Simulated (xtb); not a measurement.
Energy and gradient calculation, with input and output: Al3H9

System: Al3H9.
Method: GFN2-xTB (xtb 6.7.1).

The geometry comes from this level: GFN2-xTB.

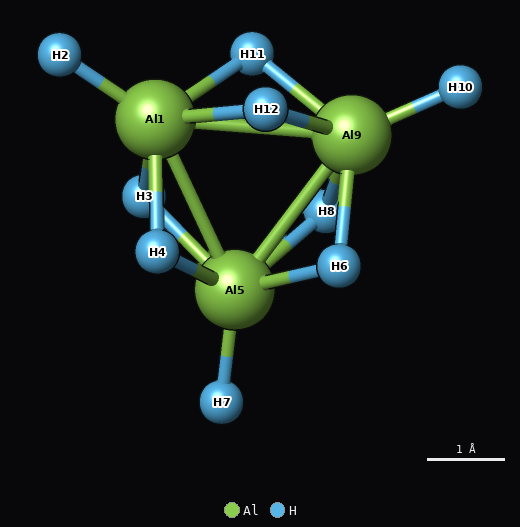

The input geometry (ball-and-stick view, seen at a tilt; atoms are numbered from 1 in the order of the input). Sticks mark near contacts. Bond lengths as drawn: Al–Al 2.58 Å and Al–H 1.55 to 1.83 Å.

The input (geom.xyz):
```
12
(H2Al-mu-H)3
Al    -0.70038     0.97579    -0.88014
H     -1.43203     1.98784    -1.79247
H     -0.88744     1.23844     0.91842
H      0.98327     1.45011    -0.34510
Al     0.75464     0.47875     1.18835
H      1.58133    -0.79737     0.17749
H      1.53580     0.98047     2.42528
H     -0.28197    -1.00427     1.44590
Al    -0.05418    -1.45481    -0.31004
H     -0.10729    -2.96677    -0.63180
H     -1.62971    -0.54739    -0.46745
H      0.23795    -0.34079    -1.72845
```

File xtb.inp:
```
$chrg 0
$spin 0
$end
```

Run on 1 thread of Arm Neoverse V2, 128 GiB of memory available, shared host.

Launch command:
```bash
xtb geom.xyz --json --input xtb.inp --grad --parallel 1 > geom.out
```

What the program printed:
```
* xtb version 6.7.1
   ID    Z sym.   atoms
    1   13 Al     1, 5, 9
    2    1 H      2-4, 6-8, 10-12

           -------------------------------------------------
          |                Calculation Setup                |
           -------------------------------------------------

          program call               : xtb geom.xyz --json --input xtb.inp --grad --parallel 1
          coordinate file            : geom.xyz
          omp threads                :                     1

molecular fragmentation (1/2 indicates fragments):
111111111112
# atoms in fragment 1/2:    11     1
 fragment masses (1/2) :       89.01        1.01
CMA distance (Bohr)    :   3.396
constraining FC (au)   :  0.0500

           -------------------------------------------------
          |                 G F N 2 - x T B                 |
           -------------------------------------------------

      * Hamiltonian:
        H0-scaling (s, p, d)           1.850000    2.230000    2.230000
        zeta-weighting                 0.500000
      * Dispersion:
        s8                             2.700000
        a1                             0.520000
        a2                             5.000000
        s9                             5.000000
      * Repulsion:
        kExp                           1.500000    1.000000
        rExp                           1.000000
      * Coulomb:
        alpha                          2.000000
        third order                    shell-resolved
        anisotropic                    true
        a3                             3.000000
        a5                             4.000000
        cn-shift                       1.200000
        cn-exp                         4.000000
        max-rad                        5.000000

          ...................................................
          :                      SETUP                      :
          :.................................................:
          :  # basis functions                  39          :
          :  # atomic orbitals                  36          :
          :  # shells                           18          :
          :  # electrons                        18          :
          :  max. iterations                   250          :
          :  Hamiltonian                  GFN2-xTB          :
          :  restarted?                      false          :
          :  GBSA solvation                  false          :
          :  PC potential                    false          :
          :  electronic temp.          300.0000000     K    :
          :  accuracy                    1.0000000          :
          :  -> integral cutoff          0.2500000E+02      :
          :  -> integral neglect         0.1000000E-07      :
          :  -> SCF convergence          0.1000000E-05 Eh   :
          :  -> wf. convergence          0.1000000E-03 e    :
          :  Broyden damping             0.4000000          :
          :  net charge                          0          :
          :  unpaired electrons                  0          :
          ...................................................

 iter      E             dE          RMSdq      gap      omega  full diag
   1     -7.6875543 -0.768755E+01  0.128E+01    5.18       0.0  T
   2     -7.8732540 -0.185700E+00  0.802E+00    4.79       1.0  T
   3     -7.8915420 -0.182881E-01  0.272E+00    4.27       1.0  T
   4     -7.9116380 -0.200960E-01  0.218E+00    4.55       1.0  T
   5     -7.9112066  0.431440E-03  0.733E-01    4.43       1.0  T
   6     -7.9135178 -0.231128E-02  0.579E-01    4.54       1.0  T
   7     -7.9141909 -0.673068E-03  0.326E-01    4.52       1.0  T
   8     -7.9144432 -0.252259E-03  0.118E-01    4.51       1.0  T
   9     -7.9144630 -0.198112E-04  0.444E-02    4.51       1.0  T
  10     -7.9144723 -0.927270E-05  0.330E-03    4.51       8.8  T
  11     -7.9144723 -0.178079E-08  0.155E-03    4.51      18.7  T
  12     -7.9144723 -0.646251E-08  0.918E-04    4.51      31.5  T
  13     -7.9144723 -0.337293E-08  0.439E-04    4.51      65.8  T

   *** convergence criteria satisfied after 13 iterations ***

         #    Occupation            Energy/Eh            Energy/eV
      -------------------------------------------------------------
         1        2.0000           -0.5637830             -15.3413
       ...           ...                  ...                  ...
         3        2.0000           -0.4998507             -13.6016
         4        2.0000           -0.4459265             -12.1343
         5        2.0000           -0.4298098             -11.6957
         6        2.0000           -0.4297306             -11.6936
         7        2.0000           -0.4261577             -11.5963
         8        2.0000           -0.4253726             -11.5750
         9        2.0000           -0.4252643             -11.5720 (HOMO)
        10                         -0.2595786              -7.0635 (LUMO)
        11                         -0.2389373              -6.5018
        12                         -0.2387866              -6.4977
        13                         -0.2288507              -6.2273
        14                         -0.2070620              -5.6344
       ...                                ...                  ...
        36                          2.1864362              59.4960
      -------------------------------------------------------------
                  HL-Gap            0.1656857 Eh            4.5085 eV
             Fermi-level           -0.3424214 Eh           -9.3178 eV

 SCC (total)                   0 d,  0 h,  0 min,  0.006 sec
 SCC setup                      ...        0 min,  0.000 sec (  0.974%)
 Dispersion                     ...        0 min,  0.000 sec (  0.465%)
 classical contributions        ...        0 min,  0.000 sec (  0.111%)
 integral evaluation            ...        0 min,  0.001 sec ( 13.529%)
 iterations                     ...        0 min,  0.004 sec ( 59.078%)
 molecular gradient             ...        0 min,  0.001 sec ( 24.629%)
 printout                       ...        0 min,  0.000 sec (  1.061%)

         :::::::::::::::::::::::::::::::::::::::::::::::::::::
         ::                     SUMMARY                     ::
         :::::::::::::::::::::::::::::::::::::::::::::::::::::
         :: total energy              -7.870222239590 Eh    ::
         :: gradient norm              0.000580484925 Eh/a0 ::
         :: HOMO-LUMO gap              4.508537472524 eV    ::
         ::.................................................::
         :: SCC energy                -7.914465402689 Eh    ::
         :: -> isotropic ES            0.048904667189 Eh    ::
         :: -> anisotropic ES          0.004883874865 Eh    ::
         :: -> anisotropic XC         -0.003275741453 Eh    ::
         :: -> dispersion             -0.008619002658 Eh    ::
         :: repulsion energy           0.044243163098 Eh    ::
         :: add. restraining           0.000000000000 Eh    ::
         :: total charge              -0.000000000000 e     ::
         :::::::::::::::::::::::::::::::::::::::::::::::::::::

           -------------------------------------------------
          |                Property Printout                |
           -------------------------------------------------

    * Orbital Energies and Occupations

         #    Occupation            Energy/Eh            Energy/eV
      -------------------------------------------------------------
         1        2.0000           -0.5637830             -15.3413
         2        2.0000           -0.4999398             -13.6041
         3        2.0000           -0.4998507             -13.6016
         4        2.0000           -0.4459265             -12.1343
         5        2.0000           -0.4298098             -11.6957
         6        2.0000           -0.4297306             -11.6936
         7        2.0000           -0.4261577             -11.5963
         8        2.0000           -0.4253726             -11.5750
         9        2.0000           -0.4252643             -11.5720 (HOMO)
        10                         -0.2595786              -7.0635 (LUMO)
        11                         -0.2389373              -6.5018
        12                         -0.2387866              -6.4977
        13                         -0.2288507              -6.2273
        14                         -0.2070620              -5.6344
        15                         -0.2022664              -5.5039
        16                         -0.2021285              -5.5002
        17                         -0.1888757              -5.1396
        18                         -0.1086969              -2.9578
        19                         -0.1083629              -2.9487
        20                         -0.0074506              -0.2027
       ...                                ...                  ...
        36                          2.1864362              59.4960
      -------------------------------------------------------------
                  HL-Gap            0.1656857 Eh            4.5085 eV
             Fermi-level           -0.3424214 Eh           -9.3178 eV

     #   Z          covCN         q      C6AA      α(0)
     1  13          5.293     0.372    93.295    19.682
     2   1          0.881    -0.129     6.725     4.060
     3   1          1.287    -0.121     6.329     3.928
     4   1          1.283    -0.121     6.329     3.927
     5  13          5.296     0.371    93.301    19.683
     6   1          1.290    -0.121     6.312     3.922
     7   1          0.881    -0.129     6.736     4.063
     8   1          1.290    -0.121     6.325     3.926
     9  13          5.303     0.371    93.302    19.683
    10   1          0.881    -0.129     6.737     4.063
    11   1          1.287    -0.121     6.334     3.929
    12   1          1.293    -0.121     6.304     3.920

 Mol. C6AA /au·bohr⁶  :       2635.336530
 Mol. C8AA /au·bohr⁸  :     130115.636646
 Mol. α(0) /au        :         94.786188

Wiberg/Mayer (AO) data.
largest (>0.10) Wiberg bond orders for each atom

 ---------------------------------------------------------------------------
     #   Z sym  total        # sym  WBO       # sym  WBO       # sym  WBO
 ---------------------------------------------------------------------------
     1  13      3.400 --     2      0.864    12      0.434     4      0.434
                             3      0.434    11      0.431     9      0.311
                             5      0.311
     2   1      0.983 --     1      0.864
     3   1      0.985 --     1      0.434     5      0.432
     4   1      0.985 --     1      0.434     5      0.433
     5  13      3.401 --     7      0.864     6      0.434     8      0.433
                             4      0.433     3      0.432     9      0.312
                             1      0.311
     6   1      0.985 --     5      0.434     9      0.432
     7   1      0.983 --     5      0.864
     8   1      0.985 --     9      0.433     5      0.433
     9  13      3.401 --    10      0.864    11      0.435     8      0.433
                            12      0.432     6      0.432     5      0.312
                             1      0.311
    10   1      0.983 --     9      0.864
    11   1      0.985 --     9      0.435     1      0.431
    12   1      0.985 --     1      0.434     9      0.432
 ---------------------------------------------------------------------------

Topologies differ in total number of bonds
Writing topology from bond orders to xtbtopo.mol

molecular dipole:
                 x           y           z       tot (Debye)
 q only:        0.001       0.000      -0.004
   full:        0.001       0.001      -0.005       0.012
molecular quadrupole (traceless):
                xx          xy          yy          xz          yz          zz
 q only:        0.566       0.112      -0.546      -0.753      -0.090      -0.020
  q+dip:       -0.190      -0.054       0.170       0.248       0.019       0.020
   full:        1.799       0.368      -1.716      -2.392      -0.263      -0.083

           -------------------------------------------------
          | TOTAL ENERGY               -7.870222239590 Eh   |
          | GRADIENT NORM               0.000580484925 Eh/α |
          | HOMO-LUMO GAP               4.508537472524 eV   |
           -------------------------------------------------

------------------------------------------------------------------------
------------------------------------------------------------------------
 total:
 *  cpu-time:     0 d,  0 h,  0 min,  0.013 sec
 * ratio c/w:     1.000 speedup
 SCF:
 *  cpu-time:     0 d,  0 h,  0 min,  0.006 sec
 * ratio c/w:     1.000 speedup
```

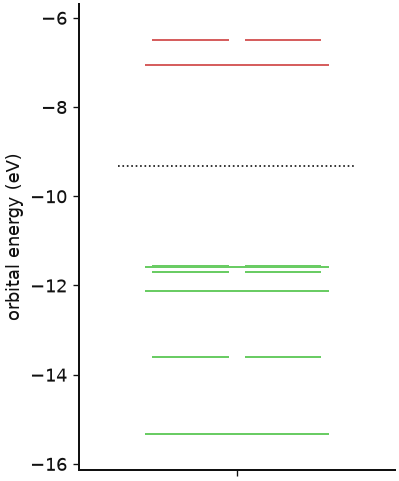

Orbital energies near the frontier; the dotted line parts filled from empty levels, and levels within 0.02 eV of each other stand side by side. Highest filled −11.57 eV, lowest empty −7.06 eV, 4.51 eV apart.

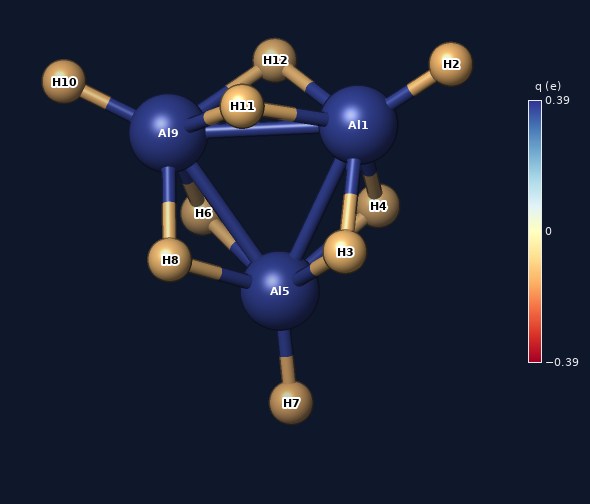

Mulliken charges, as the colour of each atom (ball-and-stick view, seen at an oblique angle; atoms are numbered from 1 in the order of the input). By element: Al +0.37 and H −0.13 to −0.12 e.

Results in brief:

```tsv
quantity	value
outcome	converged
electrons treated	18
total energy	−7.870222 hartree
dispersion energy	−0.008619 hartree
basis functions	39
largest force	0.019 eV/Å
HOMO	−11.57 eV
LUMO	−7.06 eV
dipole moment	0.01 D
peak memory	0.072 GiB
```
